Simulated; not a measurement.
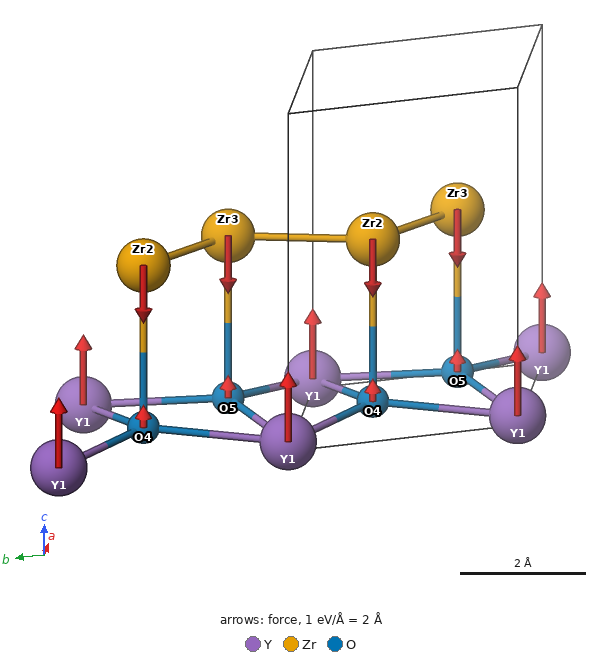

Starting geometry of a crystal of YZr2O2 (a generated structure, set up in P6mm) (coarse preliminary run) with the computed forces as red arrows. A ball-and-stick model of the cell of the calculation, repeated 1 × 2 × 1 with one cell outlined, seen from a free direction.

All numbers below come from an electronic-structure code, DFT PBE, scalar-relativistic, plane waves, PAW.

Input file:
```yaml
crystal:
  lattice:
    - [4.06004652, 0.0, 0.0]
    - [-2.03002326, 3.51610343, 0.0]
    - [0.0, 0.0, 5.62155666]
  atoms:
    - { symbol: "Y", position: [0.0, 0.0, 0.02854858] }
    - { symbol: Zr, position: [0.33333333, 0.66666667, 0.53974803] }
    - { symbol: Zr, position: [0.66666667, 0.33333333, 0.53974803] }
    - { symbol: O, position: [0.33333333, 0.66666667, 0.05980946] }
    - { symbol: O, position: [0.66666667, 0.33333333, 0.05980946] }
basis:
  ecutwfc: 420
kpoints:
  mp_grid: { grid: [6, 6, 4] }
hamiltonian:
  xc: pbe
scf:
  occupations: { method: gaussian, width: 0.1 }
  lower_state_search: "off"
output:
  forces: true
  stress: true
  eigenvalues: true
relax:
  adjacent_minimum: "off"
  f_tol: 0.04
  max_steps: 70
  cell: { stress_tol: 0.4 }
```

Command:
```bash
dft run input.yaml --threads 1 --pin off --max-ram 2560MiB --backend cpu --events-out ev --progress --plain --runs-dir out
```

Question: What follows when this structure is relaxed?

Answer: It isn't relaxed: the largest force vector, on Y1, is 0.59 eV/Å. The final displacements have little in common with the starting forces (cosine between the two patterns −0.05). After 13 accepted moves (15 points after the start) the energy has fallen by 1392 meV per atom. Largest force component: 0.59 eV/Å at the start, 0.0027 eV/Å at the end. The pressure goes from 11.79 to 0.08 GPa. The SCF was repeated twice at an unchanged geometry on a basis and grid sized afresh for the cell, which shifted the energy by 68.6 meV per atom at most. Y1 moves most relative to the cell: 0.069 Å along +c. By element the largest moves are Y 0.069 Å, O 0.058 Å, Zr 0.024 Å. The drawn cell changes as follows: a = b 4.060 → 5.058 Å (+24.6 %), c 5.622 → 4.096 Å (−27.1 %); the volume changes by +13.1 %. Near-neighbour distances that change, for instance: Zr2–O4 2.924 → 2.048 Å, Zr2–O4 (another image) 2.698 → 2.048 Å, Zr2–Zr3 2.344 → 2.920 Å, Y1–O4 2.351 → 2.920 Å. Among the angles between lasting bonds that change: O4–Y1–O5 171.4° → 180.0°, Y1–O4–Zr2 85.7° → 90.0°, Y1–O4–Zr2 94.3° → 90.0°. The space group (tolerance 0.01 Å) goes from P6mm (No. 183) to P6/mmm (No. 191).

Time and hardware: the PBE cell relaxation behind this (5 atoms in its input) took 1.7 min of wall time on one thread of Intel Xeon at 2.7 GHz, with a peak memory of 0.39 GiB. The host was shared, so the time is rough. The program was a development build.
